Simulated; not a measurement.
# Cu(100) / 5.0 Å vacuum / Cu(100): how fine must the k-mesh be?

How does the current of Cu(100) / 5.0 Å vacuum / Cu(100) move with the k-mesh?

Program: an electronic-structure code. Level of theory: plane-wave DFT, PBE, PAW files; density and current solved under bias between two reservoirs (Landauer), atoms on ideal sites. Results are calculated unless marked as measured.

**1. The starting structure**

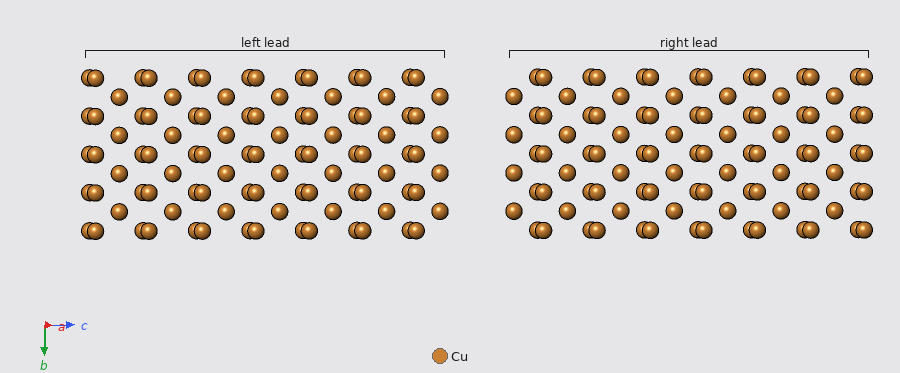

Start, viewed from the side, with the c axis across the page; copper orange. 1×4×1 cells are drawn. Some periodic images of atoms are drawn too.

The cell holds 28 atoms: 28 Cu. Cell: a = 2.556 Å, b = 2.556 Å, c = 65.994 Å, α = 90.0°, β = 90.0°, γ = 90.0°. It derives from Cu. Regions: left lead, 14 atoms (14 Cu); right lead, 14 atoms (14 Cu). Vacuum lies along c.

**2. Transmission mesh of span 12 Å**

This rung takes 4×4 points for the density and 6×6 for the transmission; the ladder names a rung by the width, 12 Å, that the transmission's count times the spacing of lattice rows has to reach. The coarsest rung comes first, to see how wrong a quick look can be.

The input, input.yaml:

```yaml
crystal:
  lattice:
    - [2.5561627297, 0.0, 0.0]
    - [0.0, 2.5561627297, 0.0]
    - [0.0, 0.0, 65.99448]
  atoms:
    - { symbol: Cu, position: [0.0, 0.0, 0.1060694773] }
    - { symbol: Cu, position: [0.5, 0.5, 0.1334578286] }
    - { symbol: Cu, position: [0.0, 0.0, 0.1608461799] }
    - { symbol: Cu, position: [0.5, 0.5, 0.1882345311] }
    - { symbol: Cu, position: [0.0, 0.0, 0.2156228824] }
    - { symbol: Cu, position: [0.5, 0.5, 0.2430112337] }
    - { symbol: Cu, position: [0.0, 0.0, 0.2703995849] }
    - { symbol: Cu, position: [0.5, 0.5, 0.2977879362] }
    - { symbol: Cu, position: [0.0, 0.0, 0.3251762875] }
    - { symbol: Cu, position: [0.5, 0.5, 0.3525646387] }
    - { symbol: Cu, position: [0.0, 0.0, 0.37995299] }
    - { symbol: Cu, position: [0.5, 0.5, 0.4073413413] }
    - { symbol: Cu, position: [0.0, 0.0, 0.4347296925] }
    - { symbol: Cu, position: [0.5, 0.5, 0.4621180438] }
    - { symbol: Cu, position: [0.5, 0.5, 0.5378819562] }
    - { symbol: Cu, position: [0.0, 0.0, 0.5652703075] }
    - { symbol: Cu, position: [0.5, 0.5, 0.5926586587] }
    - { symbol: Cu, position: [0.0, 0.0, 0.62004701] }
    - { symbol: Cu, position: [0.5, 0.5, 0.6474353613] }
    - { symbol: Cu, position: [0.0, 0.0, 0.6748237125] }
    - { symbol: Cu, position: [0.5, 0.5, 0.7022120638] }
    - { symbol: Cu, position: [0.0, 0.0, 0.7296004151] }
    - { symbol: Cu, position: [0.5, 0.5, 0.7569887663] }
    - { symbol: Cu, position: [0.0, 0.0, 0.7843771176] }
    - { symbol: Cu, position: [0.5, 0.5, 0.8117654689] }
    - { symbol: Cu, position: [0.0, 0.0, 0.8391538201] }
    - { symbol: Cu, position: [0.5, 0.5, 0.8665421714] }
    - { symbol: Cu, position: [0.0, 0.0, 0.8939305227] }
kpoints:
  mp_grid: { grid: [4, 4, 1] }
hamiltonian:
  xc: pbe
scf:
  occupations: { method: fermi_dirac, width: 0.1 }
  max_iter: 80
output:
  current_voltage:
    leads: [[6, 8], [20, 22]]
    bias: [0.5]
    kmesh: [6, 6]
    de: 0.036
    electrode_ends: [13, 14]
  write_potential: true
  write_density: true
  volumetric_format: npy
```

Command:

```
> dft run input.yaml --threads 4 --pin off --max-ram 15360MiB --backend cpu --events-out ev --progress --plain --runs-dir out
```

Numbers of over 12 decimals in the logs are rounded to 6 here.

Log:

```text
Engine: dft, aarch64-unknown-linux-gnu
Pseudopotentials: kind: paw
Pseudopotential: Cu, paw, valence charge 19, recommended cutoff 420 eV (normal), Cu.paw
Functional definition: PBE
  parameter kappa = 0.804
  parameter beta = 0.066725
  exchange = pbe_x(kappa = kappa, mu = beta*pi^2/3)
  correlation = pbe_c(beta = beta)
Crystal: 28 atoms, lattice volume = 431.206 Å³
Basis set: ecut = 420 eV, 8489 PW (Γ)
Bands: 320, of which v1, the nominal top of the filled ones, is band 266 counted from 1 (265 counted from 0)
Symmetry: 16 space group operations
Space group: P4/mmm (ITA 123), of the structure as read, at distance tolerance 7.6e-5 Å
k-points: 6 of 16
Non-local potential: Cu, projectors of the file, l = 0: 3, l = 1: 2, l = 2: 3, l = 3: 1
PAW form: soft (Blöchl's): semilocal exchange-correlation on the pseudo side does not see the compensation charge
PAW one-centre angular grid: Cu, 590 points (default); XC on 64 Gauss nodes
Initial density: superposition of atomic densities (neutral atoms: chi_scale 0, normalization atom), corrected by the library's trained network
Initial wavefunctions: pseudopotential atomic-orbital guess
Functional: x = pbe(κ = 0.804, μ = 0.219515), c = pbe(β = 0.066725)
SCF iter   1: F=—  HF=-185501.096129 eV  |F-HF|=—  |Δ(HF+E_count)|=         —  Δρ=4.76e-3  dr2=2.39e0  ethr=1.77e-3  ⟨swp⟩=5.7  Hψ=6914  notcnv=0  defer=98
preconditioner: auto → LDOS  [metal: Δε(μ)=0.182 eV  Ē_g=9.586 eV  σ=0.100 eV  W_gap=0.40  n_scr=174 (ndim 8)  ℏωp=31.4 eV  f_vac=0.219  D(μ)=6.25/eV (n_scr^D=34)  β→1.0]
SCF iter   2: F=—  HF=-185501.077948 eV  |F-HF|=—  |Δ(HF+E_count)|=   1.82e-2  Δρ=7.76e-3  dr2=4.56e-1  ethr=4.49e-4  ⟨swp⟩=2.2  Hψ=2567  notcnv=0  defer=210
SCF iter   3: F=—  HF=-185501.042305 eV  |F-HF|=—  |Δ(HF+E_count)|=   3.56e-2  Δρ=1.75e-3  dr2=8.07e-2  ethr=8.58e-5  ⟨swp⟩=2.0  Hψ=2480  notcnv=0  defer=210
SCF iter   4: F=—  HF=-185501.041432 eV  |F-HF|=—  |Δ(HF+E_count)|=   8.73e-4  Δρ=9.91e-4  dr2=7.91e-3  ethr=1.52e-5  ⟨swp⟩=2.0  Hψ=2183  notcnv=0  defer=210
SCF iter   5: F=—  HF=-185501.041202 eV  |F-HF|=—  |Δ(HF+E_count)|=   2.29e-4  Δρ=5.57e-4  dr2=1.10e-3  ethr=1.49e-6  ⟨swp⟩=2.3  Hψ=2737  notcnv=0  defer=185
SCF iter   6: F=—  HF=-185501.041151 eV  |F-HF|=—  |Δ(HF+E_count)|=   5.12e-5  Δρ=1.38e-4  dr2=1.56e-4  ethr=2.07e-7  ⟨swp⟩=3.2  Hψ=2802  notcnv=0  defer=185
SCF iter   7: F=—  HF=-185501.041178 eV  |F-HF|=—  |Δ(HF+E_count)|=   2.64e-5  Δρ=1.55e-4  dr2=1.18e-4  ethr=2.94e-8  ⟨swp⟩=3.3  Hψ=3061  notcnv=0  defer=185
SCF iter   8: F=—  HF=-185501.041169 eV  |F-HF|=—  |Δ(HF+E_count)|=   8.24e-6  Δρ=3.30e-5  dr2=1.69e-5  ethr=2.21e-8  ⟨swp⟩=2.0  Hψ=2424  notcnv=0  defer=185
SCF iter   9: F=—  HF=-185501.041426 eV  |F-HF|=—  |Δ(HF+E_count)|=   2.57e-4  Δρ=2.70e-5  dr2=2.72e-6  ethr=3.17e-9  ⟨swp⟩=2.8  Hψ=2865  notcnv=0  defer=179
SCF iter  10: F=—  HF=-185501.041427 eV  |F-HF|=—  |Δ(HF+E_count)|=   6.33e-7  Δρ=9.66e-6  dr2=3.85e-7  ethr=5.12e-10  ⟨swp⟩=2.5  Hψ=2697  notcnv=0  defer=179
SCF iter  11: F=—  HF=-185501.041427 eV  |F-HF|=—  |Δ(HF+E_count)|=   2.50e-7  Δρ=4.45e-6  dr2=1.67e-7  ethr=1.88e-11  ⟨swp⟩=16.5  Hψ=14377  notcnv=0
SCF iter  12: F=-185501.041427 eV  HF=-185501.041427 eV  |F-HF|=3.10e-8  |Δ(HF+E_count)|=   9.56e-8  Δρ=3.37e-6  dr2=5.18e-8  ethr=1.88e-11  ⟨swp⟩=4.8  Hψ=4665  notcnv=0
SCF 1 converged in 12 iterations: F = -185501.041427 eV  dr2 = 5.18e-8
  greatest PAW one-centre occupation: 1.000 electrons in one spin orbital (limit 2), on the Cu atom at site 14 (counted from 0), in its partial waves of l = 0
bias +0 V, iteration  1: dr2 8.03e-2 eV, mean Fermi level 11.8971 eV
bias +0 V, iteration  2: dr2 1.11e-2 eV, mean Fermi level 11.8927 eV
bias +0 V, iteration  3: dr2 2.38e-3 eV, mean Fermi level 11.8995 eV
bias +0 V, iteration  4: dr2 2.87e-4 eV, mean Fermi level 11.8984 eV
bias +0 V, iteration  5: dr2 2.14e-4 eV, mean Fermi level 11.8989 eV
bias +0 V, iteration  6: dr2 7.21e-6 eV, mean Fermi level 11.8993 eV
bias +0 V, iteration  7: dr2 2.39e-6 eV, mean Fermi level 11.8993 eV
bias +0 V, iteration  8: dr2 7.04e-7 eV, mean Fermi level 11.8994 eV
bias +0 V, iteration  9: dr2 1.16e-7 eV, mean Fermi level 11.8995 eV
bias +0 V, iteration 10: dr2 2.60e-8 eV, mean Fermi level 11.8995 eV
bias +0.5 V, iteration  1: dr2 1.34e2 eV, mean Fermi level 11.8804 eV
bias +0.5 V, iteration  2: dr2 2.96e1 eV, mean Fermi level 11.8916 eV
bias +0.5 V, iteration  3: dr2 6.24e0 eV, mean Fermi level 11.9050 eV
bias +0.5 V, iteration  4: dr2 7.17e-1 eV, mean Fermi level 11.8990 eV
bias +0.5 V, iteration  5: dr2 2.73e-2 eV, mean Fermi level 11.8984 eV
bias +0.5 V, iteration  6: dr2 5.56e-3 eV, mean Fermi level 11.8982 eV
bias +0.5 V, iteration  7: dr2 6.27e-4 eV, mean Fermi level 11.8984 eV
bias +0.5 V, iteration  8: dr2 1.06e-4 eV, mean Fermi level 11.8983 eV
bias +0.5 V, iteration  9: dr2 2.15e-5 eV, mean Fermi level 11.8984 eV
bias +0.5 V, iteration 10: dr2 6.80e-6 eV, mean Fermi level 11.8984 eV
bias +0.5 V, iteration 11: dr2 1.92e-6 eV, mean Fermi level 11.8985 eV
bias +0.5 V, iteration 12: dr2 5.36e-7 eV, mean Fermi level 11.8985 eV
bias +0.5 V, iteration 13: dr2 1.09e-7 eV, mean Fermi level 11.8985 eV
bias +0.5 V, iteration 14: dr2 1.88e-8 eV, mean Fermi level 11.8985 eV
transmission: 30 of 300 steps passed
transmission: 60 of 300 steps passed
[...]
transmission: 310 of 310 steps passed
WARN: The output density's exchange-correlation potential varies sharply where the density is thin. Do not read a vacuum level from v_tot or v_xc, or from such a field of the output density. On a cell that repeats whose density bears no net charge and no dipole along the vacuum's axis use v_es (v_loc + v_h of the components); under efield.dipole_correction with no amplitude use v_es + v_field, which holds any externa [...]
SCF converged after 12 iterations
Free energy (F): -185501.041427 eV
Harris-Foulkes:  -185501.041427 eV  (|F-HF|=3.10e-8)
Internal energy: -185500.755692 eV  (E = F + TS)
E sigma→0 (E₀):  -185500.898560 eV
Entropy (-TS):   -0.285735 eV (-10.205 meV/atom)
Fermi energy:    11.890500 eV
--- Per-component energies (eV) ---
  E_band       = -12683.208324
  E_kinetic    = 8392.726666
  E_local      = -1307882.534292  (includes V_loc(G=0)·N_el)
  E_nonlocal   = 10922.874492
  E_hartree    = 645887.920198
  E_xc         = -2501.803778
  E_vxc        = -3227.985540  (∫ρ·V_xc dr)
  E_paw        = -46567.334573  (= ΣΔE_a)
  E_vpaw       = -12663.989843  (= ΣTr[D̂ρ^β])
  E_aug_tail   = 0.008183  (compensation charges beyond the density's cutoff)
  E_ewald      = 506247.387412
  E_smearing   = -0.285735  (= −TS)
  E_closure    = 0.000000  (closes the sum)
  Σ components = -185501.041427   (vs F -185501.041427, Δ=0.00e0)
--- Band table (eV; the first three rows and the last of 6) ---
  k-point 0: bands = [... 262 lower, 10.3282, 10.3282, 10.3398, 10.3398, 10.3399, 10.3399, 10.3607, 10.3607, ... 50 higher]
  k-point 1: bands = [... 262 lower, 10.3258, 10.3258, 10.3261, 10.3263, 10.3711, 10.3998, 10.8775, 10.9157, ... 50 higher]
  k-point 2: bands = [... 262 lower, 11.2972, 11.2977, 11.4002, 11.4004, 11.4006, 11.4010, 11.4569, 11.4570, ... 50 higher]
  k-point 5: bands = [... 262 lower, 14.3197, 14.3197, 14.9939, 14.9939, 14.9975, 14.9975, 15.7489, 15.7489, ... 50 higher]
--- Current–voltage curve ---
  leads      : [6, 8] from 7.00 to 30.50 and [20, 22] from 35.50 to 58.99 Å, reservoirs outside 21.95 and 44.04
  electrodes : end at 30.50 and 35.50 Å
  density    : 322 bands, filled at a thermal energy of 1.000e-1 eV; current at 300 K
  bias (V)   current (A)   every other point   every other energy   edges, levels   drop (V)   electrons moved   misfit (meV)   iterations
        +0      0.0000e0            0.0000e0             0.0000e0        0.0000e0     +0.000            0.00e0           39.6   10
      +0.5     1.7478e-6           2.5968e-6            1.7474e-6      1.9535e-13     +0.482           7.00e-3           39.6   14
  At 0 V the conductance is 3.4472e-6 S, 5.2759e13 S/m².
```

The job ended after 5.5 min (4 threads of Arm Neoverse V1, shared host; peak memory 3.7 GiB).

The run finished; it serves as a test, and its numbers are not taken as the result.

**3. Transmission mesh of span 25 Å**

This rung takes 8×8 points for the density and 10×10 for the transmission; the ladder names a rung by the width, 25 Å, that the transmission's count times the spacing of lattice rows has to reach.

input.yaml: that of step 2 with these lines changed.

```diff
@@ -35,3 +35,3 @@
 kpoints:
-  mp_grid: { grid: [4, 4, 1] }
+  mp_grid: { grid: [8, 8, 1] }
 hamiltonian:
@@ -45,3 +45,3 @@
     bias: [0.5]
-    kmesh: [6, 6]
+    kmesh: [10, 10]
     de: 0.036
```

Log:

```text
[...]
Crystal: 28 atoms, lattice volume = 431.206 Å³
Basis set: ecut = 420 eV, 8489 PW (Γ)
Bands: 320, of which v1, the nominal top of the filled ones, is band 266 counted from 1 (265 counted from 0)
Symmetry: 16 space group operations
[...]
k-points: 15 of 64
[...]
SCF iter   1: F=—  HF=-185502.381408 eV  |F-HF|=—  |Δ(HF+E_count)|=         —  Δρ=2.59e-3  dr2=1.26e0  ethr=1.77e-3  ⟨swp⟩=5.7  Hψ=17099  notcnv=0  defer=282
[...]
SCF iter  10: F=-185502.362319 eV  HF=-185502.362320 eV  |F-HF|=2.11e-8  |Δ(HF+E_count)|=   3.21e-7  Δρ=4.22e-6  dr2=8.81e-8  ethr=1.88e-11  ⟨swp⟩=11.9  Hψ=31226  notcnv=0
SCF 1 converged in 10 iterations: F = -185502.362319 eV  dr2 = 8.81e-8
[...]
bias +0 V, iteration  1: dr2 6.59e-2 eV, mean Fermi level 11.8382 eV
bias +0 V, iteration  2: dr2 1.83e-3 eV, mean Fermi level 11.8342 eV
bias +0 V, iteration  3: dr2 4.33e-3 eV, mean Fermi level 11.8402 eV
bias +0 V, iteration  4: dr2 1.36e-4 eV, mean Fermi level 11.8379 eV
bias +0 V, iteration  5: dr2 4.51e-5 eV, mean Fermi level 11.8385 eV
bias +0 V, iteration  6: dr2 4.11e-6 eV, mean Fermi level 11.8384 eV
bias +0 V, iteration  7: dr2 5.42e-7 eV, mean Fermi level 11.8384 eV
bias +0 V, iteration  8: dr2 8.14e-8 eV, mean Fermi level 11.8384 eV
bias +0.5 V, iteration  1: dr2 1.89e2 eV, mean Fermi level 11.8557 eV
bias +0.5 V, iteration  2: dr2 6.93e1 eV, mean Fermi level 11.8383 eV
bias +0.5 V, iteration  3: dr2 6.04e0 eV, mean Fermi level 11.8492 eV
bias +0.5 V, iteration  4: dr2 8.15e-2 eV, mean Fermi level 11.8389 eV
bias +0.5 V, iteration  5: dr2 5.32e-4 eV, mean Fermi level 11.8378 eV
bias +0.5 V, iteration  6: dr2 2.18e-4 eV, mean Fermi level 11.8377 eV
bias +0.5 V, iteration  7: dr2 9.99e-5 eV, mean Fermi level 11.8382 eV
bias +0.5 V, iteration  8: dr2 5.09e-5 eV, mean Fermi level 11.8381 eV
bias +0.5 V, iteration  9: dr2 5.37e-6 eV, mean Fermi level 11.8381 eV
bias +0.5 V, iteration 10: dr2 2.99e-7 eV, mean Fermi level 11.8381 eV
bias +0.5 V, iteration 11: dr2 1.13e-7 eV, mean Fermi level 11.8381 eV
bias +0.5 V, iteration 12: dr2 3.91e-8 eV, mean Fermi level 11.8382 eV
transmission: 70 of 630 steps passed
transmission: 130 of 630 steps passed
[...]
transmission: 630 of 630 steps passed
[...]
SCF converged after 10 iterations
Free energy (F): -185502.362319 eV
[...]
Internal energy: -185501.991182 eV  (E = F + TS)
E sigma→0 (E₀):  -185502.176751 eV
Entropy (-TS):   -0.371137 eV (-13.255 meV/atom)
Fermi energy:    11.831685 eV
[...]
--- Band table (eV; the first three rows and the last of 15) ---
  k-point 0: bands = [... 262 lower, 10.3567, 10.3567, 10.3668, 10.3668, 10.3684, 10.3684, 10.3799, 10.3799, ... 50 higher]
  k-point 1: bands = [... 262 lower, 10.2849, 10.2850, 10.3165, 10.3165, 10.3778, 10.3778, 10.3789, 10.3789, ... 50 higher]
  k-point 2: bands = [... 262 lower, 10.3404, 10.3404, 10.3420, 10.3421, 10.4065, 10.4353, 10.9117, 10.9509, ... 50 higher]
  k-point 14: bands = [... 262 lower, 14.3563, 14.3563, 15.0204, 15.0204, 15.0242, 15.0242, 15.7798, 15.7798, ... 50 higher]
--- Current–voltage curve ---
[...]
electrodes : end at 30.50 and 35.50 Å
  density    : 322 bands, filled at a thermal energy of 1.000e-1 eV; current at 300 K
[...]
At 0 V the conductance is 3.4844e-6 S, 5.3328e13 S/m².
```

It took 10 min on 4 threads; peak memory 4.6 GiB.

The run finished; it serves as a test, and its numbers are not taken as the result.

(Part 1 of 2 ends here.)

[Logs are printed without paths, hosts, clocks, repeated set-up lines and the standing remarks that a program may print on its own settings, such as how far it seeks lower states.]

[Hosts, paths, dates, database ids (printed as entryN), source tags and the programs' standing remarks are cut or masked in the printed files.]
